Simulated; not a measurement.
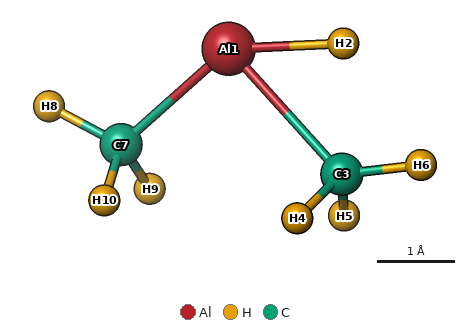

The input geometry (ball-and-stick view, seen at a tilt; atoms are numbered from 1 in the order of the input). Sticks mark near contacts. Bond lengths as drawn: Al–C 1.96 to 2.24 Å, Al–H 1.59 Å and C–H 1.10 to 1.11 Å.

## Molecular dynamics of C₂H₇Al (part 1 of 3)

C₂H₇Al, computed with RKS PBE0-D4/def2-SVP.

It belongs to a series of runs on one base structure; here: dynamics from the highest image of the converged band. Figures and captions count atoms from 1; the log counts them from 0 in places.

## Input
```yaml
crystal:
  periodic: [false, false, false]
  atoms:
    - { symbol: Al, position_ang: [-0.352898, -0.261447, 0.93849] }
    - { symbol: H, position_ang: [1.059328, -0.101045, 1.645248] }
    - { symbol: C, position_ang: [1.671217, 0.192801, 0.085964] }
    - { symbol: H, position_ang: [1.769949, -0.646551, -0.625948] }
    - { symbol: H, position_ang: [1.467941, 1.135787, -0.452221] }
    - { symbol: H, position_ang: [2.615715, 0.297085, 0.639062] }
    - { symbol: C, position_ang: [-1.255398, -0.173606, -0.804698] }
    - { symbol: H, position_ang: [-2.331044, -0.393984, -0.752749] }
    - { symbol: H, position_ang: [-1.125335, 0.836053, -1.230473] }
    - { symbol: H, position_ang: [-0.782775, -0.885191, -1.502774] }
basis:
  gaussian: { orbitals: def2-SVP }
hamiltonian:
  xc: pbe0
  dispersion: d4
md:
  timestep: 0.5
  n_steps: 200
  ensemble: nve
  temperature: 300.0
  initial_velocities: maxwell_boltzmann
  seed: 10809
```

Run as:
```bash
dft run input.yaml --threads 1 --pin off --max-ram 2048MiB --backend cpu --events-out ev --progress --plain --runs-dir out
```

## The program's output
```
Engine: dft, aarch64-unknown-linux-gnu
Functional definition: PBE0
  parameter a = 0.25
  parameter kappa = 0.804
  parameter beta = 0.06672455060314922
  exchange = (1 - a)*pbe_x(kappa = kappa, mu = beta*pi^2/3) + a*exact_x
  correlation = pbe_c(beta = beta)
881 factors; integrals over basis functions are off by at most 3.5e-4 eV
mean field evaluation 1: about -8761.2767 eV, gradient 6.3e1 eV
mean field evaluation 2: about -8746.5689 eV, gradient 8.6e1 eV
mean field evaluation 4: about -8772.0919 eV, gradient 1.1e1 eV
mean field evaluation 8: about -8772.4714 eV, gradient 7.8e-2 eV
mean field -8772.47143283 eV, -322.3823789619 hartree, gradient 3.9e-5 eV, S^2 0.000000; 0 other end points of the search recorded, 0 dependent functions left out
the calculation of the forces begins
reference -8772.47145966 eV, -322.3823799477 hartree; 16, 16 occupied and 65, 65 virtual orbitals, 881 factors
md step     0: t =     0.00 fs  T =   300.0 K  F+E_penalty+E_count = -8772.59409150 eV  E_kin = 0.310224 eV  conserved = -8772.28386750 eV  (25 SCF iters)
these checks for a lower state are left out or cut short: starts, cluster_reference, orbital_swaps, neighbouring_geometries, increment
881 factors; integrals over basis functions are off by at most 3.5e-4 eV
mean field evaluation 16: about -8772.4610 eV, gradient 9.6e-1 eV
mean field -8772.46178183 eV, -322.3820242939 hartree, gradient 2.2e-5 eV, S^2 0.000000; 0 other end points of the search recorded, 0 dependent functions left out
the calculation of the forces begins
reference -8772.46180862 eV, -322.3820252785 hartree; 16, 16 occupied and 65, 65 virtual orbitals, 881 factors
md step     1: t =     0.50 fs  T =   290.9 K  F+E_penalty+E_count = -8772.58451825 eV  E_kin = 0.300830 eV  conserved = -8772.28368797 eV  (26 SCF iters)
[... from here on the SCF iterations and repeated set-up lines of each step are left out, up to the last step ...]
md step     2: t =     1.00 fs  T =   266.2 K  F+E_penalty+E_count = -8772.55856749 eV  E_kin = 0.275317 eV  conserved = -8772.28325090 eV  (26 SCF iters)
md step     3: t =     1.50 fs  T =   232.4 K  F+E_penalty+E_count = -8772.52298794 eV  E_kin = 0.240293 eV  conserved = -8772.28269478 eV  (25 SCF iters)
md step     4: t =     2.00 fs  T =   197.5 K  F+E_penalty+E_count = -8772.48639178 eV  E_kin = 0.204189 eV  conserved = -8772.28220231 eV  (26 SCF iters)
md step     5: t =     2.50 fs  T =   168.7 K  F+E_penalty+E_count = -8772.45642344 eV  E_kin = 0.174492 eV  conserved = -8772.28193119 eV  (26 SCF iters)
md step     6: t =     3.00 fs  T =   150.3 K  F+E_penalty+E_count = -8772.43732882 eV  E_kin = 0.155383 eV  conserved = -8772.28194604 eV  (26 SCF iters)
md step     7: t =     3.50 fs  T =   141.9 K  F+E_penalty+E_count = -8772.42894102 eV  E_kin = 0.146746 eV  conserved = -8772.28219544 eV  (26 SCF iters)
md step     8: t =     4.00 fs  T =   140.1 K  F+E_penalty+E_count = -8772.42743380 eV  E_kin = 0.144886 eV  conserved = -8772.28254830 eV  (25 SCF iters)
md step     9: t =     4.50 fs  T =   139.7 K  F+E_penalty+E_count = -8772.42731591 eV  E_kin = 0.144455 eV  conserved = -8772.28286080 eV  (26 SCF iters)
md step    10: t =     5.00 fs  T =   136.0 K  F+E_penalty+E_count = -8772.42367037 eV  E_kin = 0.140641 eV  conserved = -8772.28302954 eV  (25 SCF iters)
md step    11: t =     5.50 fs  T =   126.5 K  F+E_penalty+E_count = -8772.41381631 eV  E_kin = 0.130807 eV  conserved = -8772.28300950 eV  (26 SCF iters)
md step    12: t =     6.00 fs  T =   111.5 K  F+E_penalty+E_count = -8772.39806640 eV  E_kin = 0.115257 eV  conserved = -8772.28280909 eV  (25 SCF iters)
md step    13: t =     6.50 fs  T =    93.9 K  F+E_penalty+E_count = -8772.37961284 eV  E_kin = 0.097131 eV  conserved = -8772.28248151 eV  (25 SCF iters)
md step    14: t =     7.00 fs  T =    78.9 K  F+E_penalty+E_count = -8772.36366400 eV  E_kin = 0.081545 eV  conserved = -8772.28211943 eV  (26 SCF iters)
md step    15: t =     7.50 fs  T =    71.7 K  F+E_penalty+E_count = -8772.35594477 eV  E_kin = 0.074103 eV  conserved = -8772.28184211 eV  (27 SCF iters)
md step    16: t =     8.00 fs  T =    76.4 K  F+E_penalty+E_count = -8772.36080663 eV  E_kin = 0.079045 eV  conserved = -8772.28176197 eV  (25 SCF iters)
md step    17: t =     8.50 fs  T =    94.3 K  F+E_penalty+E_count = -8772.37948397 eV  E_kin = 0.097547 eV  conserved = -8772.28193719 eV  (25 SCF iters)
md step    18: t =     9.00 fs  T =   122.7 K  F+E_penalty+E_count = -8772.40921998 eV  E_kin = 0.126884 eV  conserved = -8772.28233621 eV  (25 SCF iters)
md step    19: t =     9.50 fs  T =   155.6 K  F+E_penalty+E_count = -8772.44378019 eV  E_kin = 0.160939 eV  conserved = -8772.28284131 eV  (26 SCF iters)
md step    20: t =    10.00 fs  T =   185.7 K  F+E_penalty+E_count = -8772.47529010 eV  E_kin = 0.191998 eV  conserved = -8772.28329179 eV  (25 SCF iters)
md step    21: t =    10.50 fs  T =   206.2 K  F+E_penalty+E_count = -8772.49674101 eV  E_kin = 0.213199 eV  conserved = -8772.28354224 eV  (26 SCF iters)
md step    22: t =    11.00 fs  T =   213.5 K  F+E_penalty+E_count = -8772.50425923 eV  E_kin = 0.220748 eV  conserved = -8772.28351148 eV  (26 SCF iters)
md step    23: t =    11.50 fs  T =   208.1 K  F+E_penalty+E_count = -8772.49835974 eV  E_kin = 0.215147 eV  conserved = -8772.28321243 eV  (26 SCF iters)
md step    24: t =    12.00 fs  T =   194.4 K  F+E_penalty+E_count = -8772.48372805 eV  E_kin = 0.200974 eV  conserved = -8772.28275366 eV  (25 SCF iters)
md step    25: t =    12.50 fs  T =   179.1 K  F+E_penalty+E_count = -8772.46751218 eV  E_kin = 0.185204 eV  conserved = -8772.28230789 eV  (26 SCF iters)
md step    26: t =    13.00 fs  T =   168.8 K  F+E_penalty+E_count = -8772.45664075 eV  E_kin = 0.174595 eV  conserved = -8772.28204620 eV  (25 SCF iters)
md step    27: t =    13.50 fs  T =   167.4 K  F+E_penalty+E_count = -8772.45519213 eV  E_kin = 0.173131 eV  conserved = -8772.28206141 eV  (26 SCF iters)
md step    28: t =    14.00 fs  T =   174.7 K  F+E_penalty+E_count = -8772.46296125 eV  E_kin = 0.180633 eV  conserved = -8772.28232788 eV  (25 SCF iters)
md step    29: t =    14.50 fs  T =   186.7 K  F+E_penalty+E_count = -8772.47582864 eV  E_kin = 0.193105 eV  conserved = -8772.28272403 eV  (25 SCF iters)
md step    30: t =    15.00 fs  T =   197.8 K  F+E_penalty+E_count = -8772.48760639 eV  E_kin = 0.204508 eV  conserved = -8772.28309864 eV  (25 SCF iters)
md step    31: t =    15.50 fs  T =   202.2 K  F+E_penalty+E_count = -8772.49238240 eV  E_kin = 0.209050 eV  conserved = -8772.28333233 eV  (26 SCF iters)
md step    32: t =    16.00 fs  T =   196.4 K  F+E_penalty+E_count = -8772.48642108 eV  E_kin = 0.203056 eV  conserved = -8772.28336539 eV  (26 SCF iters)
md step    33: t =    16.50 fs  T =   179.8 K  F+E_penalty+E_count = -8772.46916867 eV  E_kin = 0.185977 eV  conserved = -8772.28319168 eV  (25 SCF iters)
md step    34: t =    17.00 fs  T =   155.2 K  F+E_penalty+E_count = -8772.44337757 eV  E_kin = 0.160528 eV  conserved = -8772.28284942 eV  (26 SCF iters)
md step    35: t =    17.50 fs  T =   127.7 K  F+E_penalty+E_count = -8772.41448995 eV  E_kin = 0.132074 eV  conserved = -8772.28241563 eV  (25 SCF iters)
md step    36: t =    18.00 fs  T =   103.8 K  F+E_penalty+E_count = -8772.38937980 eV  E_kin = 0.107379 eV  conserved = -8772.28200095 eV  (25 SCF iters)
md step    37: t =    18.50 fs  T =    89.8 K  F+E_penalty+E_count = -8772.37457854 eV  E_kin = 0.092851 eV  conserved = -8772.28172800 eV  (25 SCF iters)
md step    38: t =    19.00 fs  T =    89.6 K  F+E_penalty+E_count = -8772.37435555 eV  E_kin = 0.092668 eV  conserved = -8772.28168797 eV  (25 SCF iters)
md step    39: t =    19.50 fs  T =   103.9 K  F+E_penalty+E_count = -8772.38932544 eV  E_kin = 0.107431 eV  conserved = -8772.28189421 eV  (25 SCF iters)
md step    40: t =    20.00 fs  T =   129.6 K  F+E_penalty+E_count = -8772.41627150 eV  E_kin = 0.134007 eV  conserved = -8772.28226420 eV  (25 SCF iters)
md step    41: t =    20.50 fs  T =   161.3 K  F+E_penalty+E_count = -8772.44943911 eV  E_kin = 0.166792 eV  conserved = -8772.28264750 eV  (25 SCF iters)
md step    42: t =    21.00 fs  T =   193.4 K  F+E_penalty+E_count = -8772.48287381 eV  E_kin = 0.199990 eV  conserved = -8772.28288413 eV  (24 SCF iters)
md step    43: t =    21.50 fs  T =   222.5 K  F+E_penalty+E_count = -8772.51289967 eV  E_kin = 0.230033 eV  conserved = -8772.28286656 eV  (25 SCF iters)
md step    44: t =    22.00 fs  T =   248.7 K  F+E_penalty+E_count = -8772.53978901 eV  E_kin = 0.257211 eV  conserved = -8772.28257792 eV  (24 SCF iters)
md step    45: t =    22.50 fs  T =   276.5 K  F+E_penalty+E_count = -8772.56802768 eV  E_kin = 0.285932 eV  conserved = -8772.28209569 eV  (24 SCF iters)
md step    46: t =    23.00 fs  T =   312.9 K  F+E_penalty+E_count = -8772.60512119 eV  E_kin = 0.323560 eV  conserved = -8772.28156086 eV  (24 SCF iters)
md step    47: t =    23.50 fs  T =   365.8 K  F+E_penalty+E_count = -8772.65943188 eV  E_kin = 0.378309 eV  conserved = -8772.28112278 eV  (24 SCF iters)
md step    48: t =    24.00 fs  T =   442.0 K  F+E_penalty+E_count = -8772.73790612 eV  E_kin = 0.457022 eV  conserved = -8772.28088454 eV  (24 SCF iters, 3 dispersion substeps)
md step    49: t =    24.50 fs  T =   545.0 K  F+E_penalty+E_count = -8772.84450407 eV  E_kin = 0.563616 eV  conserved = -8772.28088780 eV  (23 SCF iters, 3 dispersion substeps)
md step    50: t =    25.00 fs  T =   675.4 K  F+E_penalty+E_count = -8772.97961516 eV  E_kin = 0.698453 eV  conserved = -8772.28116258 eV  (23 SCF iters, 3 dispersion substeps)
md step    51: t =    25.50 fs  T =   829.7 K  F+E_penalty+E_count = -8773.13976363 eV  E_kin = 0.857935 eV  conserved = -8772.28182892 eV  (23 SCF iters, 3 dispersion substeps)
md step    52: t =    26.00 fs  T =   998.9 K  F+E_penalty+E_count = -8773.31613346 eV  E_kin = 1.032925 eV  conserved = -8772.28320826 eV  (23 SCF iters, 3 dispersion substeps)
md step    53: t =    26.50 fs  T =  1164.9 K  F+E_penalty+E_count = -8773.49040418 eV  E_kin = 1.204561 eV  conserved = -8772.28584344 eV  (23 SCF iters, 3 dispersion substeps)
md step    54: t =    27.00 fs  T =  1293.7 K  F+E_penalty+E_count = -8773.62796113 eV  E_kin = 1.337755 eV  conserved = -8772.29020579 eV  (23 SCF iters, 3 dispersion substeps)
md step    55: t =    27.50 fs  T =  1332.4 K  F+E_penalty+E_count = -8773.67348665 eV  E_kin = 1.377788 eV  conserved = -8772.29569902 eV  (23 SCF iters, 3 dispersion substeps)
md step    56: t =    28.00 fs  T =  1223.7 K  F+E_penalty+E_count = -8773.56420806 eV  E_kin = 1.265394 eV  conserved = -8772.29881390 eV  (23 SCF iters, 3 dispersion substeps)
md step    57: t =    28.50 fs  T =   959.1 K  F+E_penalty+E_count = -8773.28480788 eV  E_kin = 0.991800 eV  conserved = -8772.29300789 eV  (23 SCF iters, 3 dispersion substeps)
md step    58: t =    29.00 fs  T =   654.4 K  F+E_penalty+E_count = -8772.95399511 eV  E_kin = 0.676696 eV  conserved = -8772.27729950 eV  (23 SCF iters, 3 dispersion substeps)
md step    59: t =    29.50 fs  T =   528.9 K  F+E_penalty+E_count = -8772.81453410 eV  E_kin = 0.546932 eV  conserved = -8772.26760226 eV  (24 SCF iters, 3 dispersion substeps)
md step    60: t =    30.00 fs  T =   703.6 K  F+E_penalty+E_count = -8773.00499110 eV  E_kin = 0.727542 eV  conserved = -8772.27744927 eV  (23 SCF iters, 3 dispersion substeps)
md step    61: t =    30.50 fs  T =  1055.6 K  F+E_penalty+E_count = -8773.38468719 eV  E_kin = 1.091546 eV  conserved = -8772.29314082 eV  (24 SCF iters, 3 dispersion substeps)
md step    62: t =    31.00 fs  T =  1365.0 K  F+E_penalty+E_count = -8773.71049233 eV  E_kin = 1.411490 eV  conserved = -8772.29900222 eV  (25 SCF iters, 3 dispersion substeps)
md step    63: t =    31.50 fs  T =  1515.0 K  F+E_penalty+E_count = -8773.86273831 eV  E_kin = 1.566602 eV  conserved = -8772.29613599 eV  (23 SCF iters, 3 dispersion substeps)
md step    64: t =    32.00 fs  T =  1511.8 K  F+E_penalty+E_count = -8773.85421409 eV  E_kin = 1.563288 eV  conserved = -8772.29092637 eV  (23 SCF iters, 3 dispersion substeps)
md step    65: t =    32.50 fs  T =  1410.9 K  F+E_penalty+E_count = -8773.74567868 eV  E_kin = 1.458995 eV  conserved = -8772.28668344 eV  (23 SCF iters, 3 dispersion substeps)
md step    66: t =    33.00 fs  T =  1266.1 K  F+E_penalty+E_count = -8773.59317657 eV  E_kin = 1.309220 eV  conserved = -8772.28395679 eV  (23 SCF iters, 3 dispersion substeps)
md step    67: t =    33.50 fs  T =  1114.5 K  F+E_penalty+E_count = -8773.43490882 eV  E_kin = 1.152520 eV  conserved = -8772.28238917 eV  (24 SCF iters, 3 dispersion substeps)
md step    68: t =    34.00 fs  T =   978.8 K  F+E_penalty+E_count = -8773.29372628 eV  E_kin = 1.012128 eV  conserved = -8772.28159788 eV  (24 SCF iters, 3 dispersion substeps)
md step    69: t =    34.50 fs  T =   870.6 K  F+E_penalty+E_count = -8773.18159479 eV  E_kin = 0.900253 eV  conserved = -8772.28134197 eV  (24 SCF iters, 3 dispersion substeps)
md step    70: t =    35.00 fs  T =   794.1 K  F+E_penalty+E_count = -8773.10261531 eV  E_kin = 0.821172 eV  conserved = -8772.28144375 eV  (23 SCF iters, 3 dispersion substeps)
md step    71: t =    35.50 fs  T =   748.0 K  F+E_penalty+E_count = -8773.05522106 eV  E_kin = 0.773517 eV  conserved = -8772.28170424 eV  (24 SCF iters, 3 dispersion substeps)
md step    72: t =    36.00 fs  T =   728.4 K  F+E_penalty+E_count = -8773.03514714 eV  E_kin = 0.753222 eV  conserved = -8772.28192526 eV  (24 SCF iters, 3 dispersion substeps)
md step    73: t =    36.50 fs  T =   731.9 K  F+E_penalty+E_count = -8773.03883687 eV  E_kin = 0.756855 eV  conserved = -8772.28198195 eV  (24 SCF iters, 3 dispersion substeps)
md step    74: t =    37.00 fs  T =   757.8 K  F+E_penalty+E_count = -8773.06543957 eV  E_kin = 0.783599 eV  conserved = -8772.28184106 eV  (24 SCF iters, 3 dispersion substeps)
md step    75: t =    37.50 fs  T =   808.2 K  F+E_penalty+E_count = -8773.11726390 eV  E_kin = 0.835714 eV  conserved = -8772.28154943 eV  (24 SCF iters, 3 dispersion substeps)
md step    76: t =    38.00 fs  T =   887.7 K  F+E_penalty+E_count = -8773.19916956 eV  E_kin = 0.917953 eV  conserved = -8772.28121611 eV  (24 SCF iters, 3 dispersion substeps)
md step    77: t =    38.50 fs  T =  1001.9 K  F+E_penalty+E_count = -8773.31707029 eV  E_kin = 1.036040 eV  conserved = -8772.28103069 eV  (24 SCF iters, 3 dispersion substeps)
md step    78: t =    39.00 fs  T =  1154.0 K  F+E_penalty+E_count = -8773.47465360 eV  E_kin = 1.193332 eV  conserved = -8772.28132199 eV  (24 SCF iters, 3 dispersion substeps)
md step    79: t =    39.50 fs  T =  1339.6 K  F+E_penalty+E_count = -8773.66783490 eV  E_kin = 1.385276 eV  conserved = -8772.28255863 eV  (23 SCF iters, 3 dispersion substeps)
md step    80: t =    40.00 fs  T =  1540.9 K  F+E_penalty+E_count = -8773.87872423 eV  E_kin = 1.593372 eV  conserved = -8772.28535190 eV  (23 SCF iters, 3 dispersion substeps)
md step    81: t =    40.50 fs  T =  1719.6 K  F+E_penalty+E_count = -8774.06843586 eV  E_kin = 1.778191 eV  conserved = -8772.29024473 eV  (23 SCF iters, 3 dispersion substeps)
md step    82: t =    41.00 fs  T =  1813.2 K  F+E_penalty+E_count = -8774.17170660 eV  E_kin = 1.874971 eV  conserved = -8772.29673510 eV  (23 SCF iters, 3 dispersion substeps)
md step    83: t =    41.50 fs  T =  1748.8 K  F+E_penalty+E_count = -8774.10954232 eV  E_kin = 1.808422 eV  conserved = -8772.30112025 eV  (23 SCF iters, 3 dispersion substeps)
md step    84: t =    42.00 fs  T =  1501.9 K  F+E_penalty+E_count = -8773.84882516 eV  E_kin = 1.553092 eV  conserved = -8772.29573266 eV  (25 SCF iters, 3 dispersion substeps)
md step    85: t =    42.50 fs  T =  1186.5 K  F+E_penalty+E_count = -8773.50530859 eV  E_kin = 1.226975 eV  conserved = -8772.27833368 eV  (24 SCF iters, 3 dispersion substeps)
md step    86: t =    43.00 fs  T =  1044.1 K  F+E_penalty+E_count = -8773.34655683 eV  E_kin = 1.079671 eV  conserved = -8772.26688611 eV  (23 SCF iters, 3 dispersion substeps)
md step    87: t =    43.50 fs  T =  1214.5 K  F+E_penalty+E_count = -8773.53391260 eV  E_kin = 1.255922 eV  conserved = -8772.27799038 eV  (23 SCF iters, 3 dispersion substeps)
md step    88: t =    44.00 fs  T =  1561.7 K  F+E_penalty+E_count = -8773.91052417 eV  E_kin = 1.614945 eV  conserved = -8772.29557947 eV  (24 SCF iters, 3 dispersion substeps)
md step    89: t =    44.50 fs  T =  1842.4 K  F+E_penalty+E_count = -8774.20665084 eV  E_kin = 1.905219 eV  conserved = -8772.30143139 eV  (23 SCF iters, 3 dispersion substeps)
md step    90: t =    45.00 fs  T =  1937.4 K  F+E_penalty+E_count = -8774.30085752 eV  E_kin = 2.003398 eV  conserved = -8772.29745950 eV  (23 SCF iters, 3 dispersion substeps)
md step    91: t =    45.50 fs  T =  1866.8 K  F+E_penalty+E_count = -8774.22166404 eV  E_kin = 1.930396 eV  conserved = -8772.29126805 eV  (23 SCF iters, 3 dispersion substeps)
md step    92: t =    46.00 fs  T =  1701.0 K  F+E_penalty+E_count = -8774.04548947 eV  E_kin = 1.758919 eV  conserved = -8772.28657086 eV  (22 SCF iters, 3 dispersion substeps)
md step    93: t =    46.50 fs  T =  1501.7 K  F+E_penalty+E_count = -8773.83669395 eV  E_kin = 1.552860 eV  conserved = -8772.28383349 eV  (23 SCF iters, 3 dispersion substeps)
md step    94: t =    47.00 fs  T =  1308.1 K  F+E_penalty+E_count = -8773.63511490 eV  E_kin = 1.352658 eV  conserved = -8772.28245703 eV  (23 SCF iters, 3 dispersion substeps)
md step    95: t =    47.50 fs  T =  1140.9 K  F+E_penalty+E_count = -8773.46160376 eV  E_kin = 1.179800 eV  conserved = -8772.28180398 eV  (23 SCF iters, 3 dispersion substeps)
md step    96: t =    48.00 fs  T =  1009.5 K  F+E_penalty+E_count = -8773.32529983 eV  E_kin = 1.043913 eV  conserved = -8772.28138651 eV  (24 SCF iters, 3 dispersion substeps)
md step    97: t =    48.50 fs  T =   919.3 K  F+E_penalty+E_count = -8773.23159838 eV  E_kin = 0.950623 eV  conserved = -8772.28097507 eV  (24 SCF iters, 3 dispersion substeps)
md step    98: t =    49.00 fs  T =   876.3 K  F+E_penalty+E_count = -8773.18670803 eV  E_kin = 0.906148 eV  conserved = -8772.28056040 eV  (24 SCF iters, 3 dispersion substeps)
md step    99: t =    49.50 fs  T =   886.8 K  F+E_penalty+E_count = -8773.19721232 eV  E_kin = 0.916997 eV  conserved = -8772.28021532 eV  (24 SCF iters, 3 dispersion substeps)
md step   100: t =    50.00 fs  T =   955.9 K  F+E_penalty+E_count = -8773.26860726 eV  E_kin = 0.988527 eV  conserved = -8772.28007984 eV  (23 SCF iters, 3 dispersion substeps)
md step   101: t =    50.50 fs  T =  1086.0 K  F+E_penalty+E_count = -8773.40343755 eV  E_kin = 1.123038 eV  conserved = -8772.28039956 eV  (24 SCF iters, 3 dispersion substeps)
md step   102: t =    51.00 fs  T =  1272.7 K  F+E_penalty+E_count = -8773.59762365 eV  E_kin = 1.316063 eV  conserved = -8772.28156114 eV  (23 SCF iters, 3 dispersion substeps)
md step   103: t =    51.50 fs  T =  1498.8 K  F+E_penalty+E_count = -8773.83393740 eV  E_kin = 1.549844 eV  conserved = -8772.28409293 eV  (24 SCF iters, 3 dispersion substeps)
md step   104: t =    52.00 fs  T =  1727.2 K  F+E_penalty+E_count = -8774.07451698 eV  E_kin = 1.786023 eV  conserved = -8772.28849385 eV  (23 SCF iters, 3 dispersion substeps)
md step   105: t =    52.50 fs  T =  1897.0 K  F+E_penalty+E_count = -8774.25636905 eV  E_kin = 1.961625 eV  conserved = -8772.29474356 eV  (23 SCF iters, 3 dispersion substeps)
```

The PBE0-D4/def2-SVP dynamics run behind this (10 atoms in its input) took 8.1 min (wall time) on one thread of Arm Neoverse V1, with a peak memory of 0.14 GiB. The host was shared with other jobs. The program was a development build.
